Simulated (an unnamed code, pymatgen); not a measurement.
## An unknown phase: cell and symmetry from its lines

A single-phase powder gives the lines below with Ag Kα (mean) X-rays, λ = 0.560885 Å. It contains Cl, Na and H.

The pattern is calculated, not measured: kinematic powder X-ray diffraction, neutral independent atoms without anomalous dispersion, Lorentz-polarisation factor of an unpolarised beam without monochromator (pymatgen; isotropic B of 1.09 Å² (Cl), 1.2 Å² (Na) and 1.61 Å² (H)). In this Laue class inequivalent planes fall at the same angle; a line is named by one strong member, which may differ between radiations. Listed are lines of intensity 1 or more between 0° and 25°.

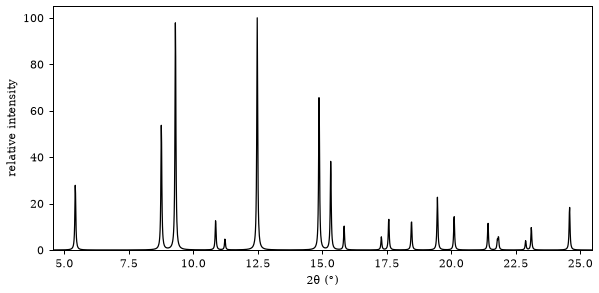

2θ in degrees (relative intensity): 5.426 (28), 8.761 (54), 9.307 (99), 10.865 (13), 11.227 (4.8), 12.477 (100), 14.875 (67), 15.327 (39), 15.845 (10), 17.289 (5.6), 17.575 (14), 18.457 (13), 19.461 (23), 20.109 (15), 21.422 (12), 21.785 (3.7), 21.828 (5.2), 22.882 (4.0), 23.102 (10), 24.584 (19)

Q: What are the crystal system, the lattice parameters and the possible space groups?

The lines index on hexagonal axes, where 1/d² = 4(h² + hk + k²)/(3a²) + l²/c². Least squares over the listed lines gives 4/(3a²) = 0.071020 and 1/c² = 0.003165 Å⁻².

| 2θ (°) | 1/d² obs | hkl | 1/d² calc |
| --- | --- | --- | --- |
| 5.426 | 0.02849 | 003 | 0.02849 |
| 8.761 | 0.07418 | 101 | 0.07419 |
| 9.307 | 0.08369 | 012 | 0.08368 |
| 10.865 | 0.11396 | 006 | 0.11395 |
| 11.227 | 0.12166 | 104 | 0.12167 |
| 12.477 | 0.15014 | 015 | 0.15015 |
| 14.875 | 0.21305 | 110 | 0.21306 |
| 15.327 | 0.22612 | 107 | 0.22612 |
| 15.845 | 0.24156 | 113 | 0.24155 |
| 17.289 | 0.28724 | 021 | 0.28725 |
| 17.575 | 0.29675 | 202 | 0.29674 |
| 18.457 | 0.32702 | 116 | 0.32701 |
| 19.461 | 0.36321 | 205 | 0.36321 |
| 20.109 | 0.38755 | 1 0 10 | 0.38755 |
| 21.422 | 0.43920 | 027 | 0.43918 |
| 21.785 | 0.45403 | 0 1 11 | 0.45403 |
| 21.828 | 0.45580 | 0 0 12 | 0.45581 |
| 22.882 | 0.50028 | 211 | 0.50031 |
| 23.102 | 0.50982 | 122 | 0.50980 |
| 24.584 | 0.57629 | 125 | 0.57627 |

Cell: a = 4.3329 Å, c = 17.7742 Å; volume 289.0 Å³.

All indices obey -h+k+l=3n, so the lattice is rhombohedrally centred (R). The space group sets no further condition on zones or rows. Absences alone leave R3, R-3, R32, R3m and R-3m; intensities must choose among them.

The lines alone don't give the cell's content. In the model, 3 formula units of NaHCl2 fill the cell, 24.1 Å³ a site, density 1.64 g/cm³.

The structure behind the pattern is NaHCl2 in R-3m (no. 166):

```
site  atom    x    y       z
  6c    Cl  2/3  1/3  0.9211
  3a    Na    0    0       0
  3b     H  2/3  1/3     5/6
```

The structure is made up (other elements in a known structure type) and was relaxed with DFT (PBE) in that symmetry; it need not be stable.

What the underlying runs cost (NaHCl2), all on 4 threads of Intel Xeon Platinum 8488C (Sapphire Rapids), shared host:

| program | run | level | atoms | k-mesh | cutoff | wall time |
| --- | --- | --- | --- | --- | --- | --- |
| pymatgen | X-ray powder pattern | – | – | – | – | 1.6 s |
| unnamed code | cell relaxation | PBE | 4 | 8×8×8 | 420 eV | 4.8 s |

[Logs are printed without paths, hosts, clocks, repeated set-up lines and the standing remarks that a program may print on its own settings, such as how far it seeks lower states.]

[A formula made up here can match a known compound.]
